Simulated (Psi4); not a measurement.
**CBr2F2 (dibromodifluoromethane) at MP2/cc-pVDZ**

What is the vertical singlet–triplet gap of CBr2F2 (dibromodifluoromethane) at MP2/cc-pVDZ? 

The results are computed with Psi4 1.11.

4 further runs of the same task are left out: 2 that didn't finish, 2 set aside as unsound or not needed.

### 1 Starting point

CBr2F2: 5 atoms, total charge 0, spin state singlet. As SMILES, `FC(F)(Br)Br`. The shape is that of a PBE0-D4/def2-TZVP optimisation.

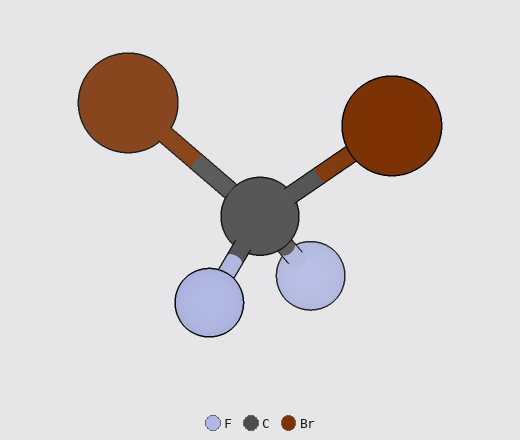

Viewed from a chosen angle; fluorine light blue, carbon dark grey, bromine brown.

### 2 The energy at MP2/cc-pVDZ

The input, cbr2f2.py:

```python
import psi4

psi4.set_memory('1600 MB')
psi4.set_num_threads(1)
psi4.set_output_file('output.dat', False)

geom = psi4.geometry("""
0 1
F     -0.970400    -0.113400     0.986300
C      0.004800    -0.087600     0.090900
F      0.914800    -0.981400     0.446600
Br    -0.709300    -0.561200    -1.642100
Br     0.810000     1.669900     0.077000
symmetry c1
no_reorient
no_com
""")

psi4.set_options({
    'puream': True,
    'e_convergence': 1e-09,
    'd_convergence': 1e-08,
    'scf_type': 'pk',
    'num_frozen_docc': 21,
    'mp2_type': 'conv',
})

e_tot = psi4.energy("mp2/cc-pVDZ")
print(f'total energy {e_tot:.8f} hartree = {e_tot * 27.211386:.5f} eV')
for k, v in sorted(psi4.core.scalar_variables().items()):
    print(f'{k:45s} {v:18.10f}')
```

The run is started by

```sh
$ python cbr2f2.py
```

output.dat:

```text
[...]
  Running in c1 symmetry.
[...]
  Nuclear repulsion =  629.560197423438240
[...]
  Multiplicity = 1
[...]
  Nalpha       = 47
  Nbeta        = 47
[...]
    Number of basis functions: 96
[...]
   @RHF iter   1: -5381.15118515733138   -3.20993e+00   9.42032e-03 ADIIS/DIIS
[...]
   @RHF iter  12: -5381.49466953925275    9.09495e-13   4.37641e-09 DIIS
[...]
    Orbital Energies [Eh]
    ---------------------
    Doubly Occupied:
       1A   -490.107040     2A   -490.107036     3A    -65.243583
       4A    -65.243577     5A    -58.600559     6A    -58.600555
       7A    -58.598952     8A    -58.598948     9A    -58.598942
      10A    -58.598937    11A    -26.371090    12A    -26.371067
      13A    -11.539958    14A     -9.892586    15A     -9.892561
      16A     -7.506297    17A     -7.506291    18A     -7.496307
      19A     -7.496301    20A     -7.496283    21A     -7.496277
      22A     -3.243495    23A     -3.243490    24A     -3.238518
      25A     -3.238504    26A     -3.238502    27A     -3.238488
      28A     -3.226854    29A     -3.226849    30A     -3.226847
      31A     -3.226841    32A     -1.740326    33A     -1.668715
      34A     -1.125009    35A     -1.051315    36A     -0.931440
[...]
  @RHF Final Energy: -5381.49466953925275
   => Energetics <=
    Nuclear Repulsion Energy =            629.5601974234382396
    One-Electron Energy =               -8748.1593089791167586
    Two-Electron Energy =                2737.1044420164253097
    Total Energy =                      -5381.4946695392536640
[...]
 Multipole Moments:
 ------------------------------------------------------------------------------------
     Multipole            Electronic (a.u.)      Nuclear  (a.u.)        Total (a.u.)
 ------------------------------------------------------------------------------------
 L = 1.  Multiply by 2.5417464519 to convert [e a0] to [Debye]
 Dipole X            :         -5.7575236            5.7691449            0.0116213
 Dipole Y            :        -53.5526748           53.7167879            0.1641131
 Dipole Z            :         77.8924675          -78.1156088           -0.2231414
 Magnitude           :                                                    0.2772368
[...]
	SCS-MP2 Total Energy (a.u.)        : -5382.22501330539399
	SOS-MP2 Total Energy (a.u.)        : -5382.15218388721496
	SCSN-MP2 Total Energy (a.u.)       : -5381.87920886723714
[...]
	SOS-PI-MP2 Total Energy (a.u.)     : -5382.26176961187502
[...]
	MP2 Total Energy (a.u.)            : -5382.26108641709106
[...]
```

On the terminal:

```text
total energy -5382.26108642 hartree = -146458.78398 eV
CURRENT CORRELATION ENERGY                         -0.7664168778
CURRENT ENERGY                                  -5382.2610864171
CURRENT REFERENCE ENERGY                        -5381.4946695393
DD SOLVATION ENERGY                                 0.0000000000
HF KINETIC ENERGY                                5379.7698488357
HF POTENTIAL ENERGY                            -10761.2645183750
HF TOTAL ENERGY                                 -5381.4946695393
HF VIRIAL RATIO                                     2.0003206124
MP2 CORRELATION ENERGY                             -0.7664168778
MP2 DOUBLES ENERGY                                 -0.7664168778
MP2 OPPOSITE-SPIN CORRELATION ENERGY               -0.5479286233
MP2 SAME-SPIN CORRELATION ENERGY                   -0.2184882545
MP2 SINGLES ENERGY                                  0.0000000000
MP2 TOTAL ENERGY                                -5382.2610864171
NUCLEAR REPULSION ENERGY                          629.5601974234
ONE-ELECTRON ENERGY                             -8748.1593089791
PCM POLARIZATION ENERGY                             0.0000000000
PE ENERGY                                           0.0000000000
SCF ITERATION ENERGY                            -5381.4946695393
SCF ITERATIONS                                     12.0000000000
SCF TOTAL ENERGY                                -5381.4946695393
SCS(N)-MP2 CORRELATION ENERGY                      -0.3845393280
SCS(N)-MP2 TOTAL ENERGY                         -5381.8792088672
SCS-MP2 CORRELATION ENERGY                         -0.7303437661
SCS-MP2 TOTAL ENERGY                            -5382.2250133054
SCS-MP2-VDW CORRELATION ENERGY                     -0.8105927651
SCS-MP2-VDW TOTAL ENERGY                        -5382.3052623043
SOS-MP2 CORRELATION ENERGY                         -0.6575143480
SOS-MP2 TOTAL ENERGY                            -5382.1521838872
SOS-PI-MP2 CORRELATION ENERGY                      -0.7671000726
SOS-PI-MP2 TOTAL ENERGY                         -5382.2617696119
TWO-ELECTRON ENERGY                              2737.1044420164
```

Wall time 83 s (1 thread of Intel Xeon Platinum 8488C (Sapphire Rapids), shared host); peak memory 0.55 GiB.

### 3 The triplet

The input, cbr2f2.dat:

```
memory 1.6 GB

molecule m {
  0 3
  F
  C 1 R2
  F 2 R3 1 A3
  Br 2 R4 1 A4 3 D4
  Br 2 R5 1 A5 3 D5

  R2 = 1.324168
  R3 = 1.324198
  A3 = 108.13847
  R4 = 1.933268
  A4 = 109.22914
  D4 = 118.76606
  R5 = 1.933222
  A5 = 109.22729
  D5 = -118.76873
  symmetry c1
  no_reorient
  no_com
}

set {
  basis           cc-pVDZ
  reference       uhf
  puream          true
  e_convergence   1e-09
  d_convergence   1e-08
  scf_type        pk
  num_frozen_docc 21
  mp2_type        conv
  maxiter         200
}

E = energy("mp2")
```

The run is started by

```sh
$ psi4 -n 1 cbr2f2.dat cbr2f2.out
```

cbr2f2.out:

```text
[...]
  Running in c1 symmetry.
[...]
  Nuclear repulsion =  629.560193516965683
[...]
  Multiplicity = 3
[...]
  Nalpha       = 48
  Nbeta        = 46
[...]
    Number of basis functions: 96
[...]
   @UHF iter   1: -5381.09056178409719   -3.14931e+00   7.84387e-03 DIIS/ADIIS
[...]
   @UHF iter  19: -5381.29893148347310   -6.36646e-12   5.45918e-09 DIIS
[...]
   @S^2 Observed:                2.027172278E+00
[...]
    Orbital Energies [Eh]
    ---------------------
    Alpha Occupied:
       1A   -490.122130     2A   -490.122096     3A    -65.257775
       4A    -65.257741     5A    -58.617329     6A    -58.617294
       7A    -58.613788     8A    -58.613754     9A    -58.612178
      10A    -58.612144    11A    -26.355644    12A    -26.355622
      13A    -11.475335    14A     -9.909790    15A     -9.909751
      16A     -7.526247    17A     -7.526211    18A     -7.516263
      19A     -7.516228    20A     -7.509611    21A     -7.509577
      22A     -3.257663    23A     -3.257603    24A     -3.257128
      25A     -3.257091    26A     -3.250570    27A     -3.250532
      28A     -3.243988    29A     -3.243951    30A     -3.243533
      31A     -3.243498    32A     -1.725520    33A     -1.653444
      34A     -1.155612    35A     -1.087472    36A     -0.937104
[...]
  @UHF Final Energy: -5381.29893148347310
   => Energetics <=
    Nuclear Repulsion Energy =            629.5601935169656826
    One-Electron Energy =               -8747.6650961494851799
    Two-Electron Energy =                2736.8059711490468544
    Total Energy =                      -5381.2989314834730976
  UHF NO Occupations:
  HONO-2 :   46  A 1.9951015
  HONO-1 :   47  A 1.0000000
[...]
 Multipole Moments:
 ------------------------------------------------------------------------------------
     Multipole            Electronic (a.u.)      Nuclear  (a.u.)        Total (a.u.)
 ------------------------------------------------------------------------------------
 L = 1.  Multiply by 2.5417464519 to convert [e a0] to [Debye]
 Dipole X            :         -0.0003034           -0.0000799           -0.0003834
 Dipole Y            :          3.4089605           -3.2714313            0.1375292
 Dipole Z            :          2.4704936           -2.3708944            0.0995992
 Magnitude           :                                                    0.1698070
[...]
	SCS-MP2 Total Energy (a.u.)        : -5382.02137827214483
	SOS-MP2 Total Energy (a.u.)        : -5382.00162132364039
	SCSN-MP2 Total Energy (a.u.)       : -5381.68864835281238
[...]
	SOS-PI-MP2 Total Energy (a.u.)     : -5382.05567438826893
[...]
	MP2 Total Energy (a.u.)            : -5382.06089216915370
[...]
```

Wall time 79 s (1 thread of Intel Xeon Platinum 8488C (Sapphire Rapids), shared host); peak memory 0.55 GiB.

### 4 What came out

Level: MP2/cc-pVDZ, 21 core orbitals frozen.

| quantity | value |
| --- | --- |
| singlet: total energy | -5382.26109 Eh |
| singlet: HOMO energy (Hartree–Fock orbitals) | -11.59 eV |
| singlet: LUMO energy (Hartree–Fock orbitals) | 2.31 eV |
| singlet: HOMO–LUMO gap (Hartree–Fock orbitals) | 13.90 eV |
| singlet: correlation energy (21 core orbitals frozen) | -766.4 mEh |
| triplet: total energy | -5382.06089 Eh |
| triplet: HOMO energy (Hartree–Fock orbitals) (highest over α and β) | -6.71 eV |
| triplet: LUMO energy (Hartree–Fock orbitals) (lowest over α and β) | -3.39 eV |
| triplet: correlation energy (21 core orbitals frozen) | -762.0 mEh |
| triplet: ⟨S²⟩ of the reference determinant | 2.027 |
| vertical energy of the triplet above the singlet | 5.448 eV |

**Reading.** At this shape the triplet lies 5.45 eV (526 kJ/mol) above the singlet.
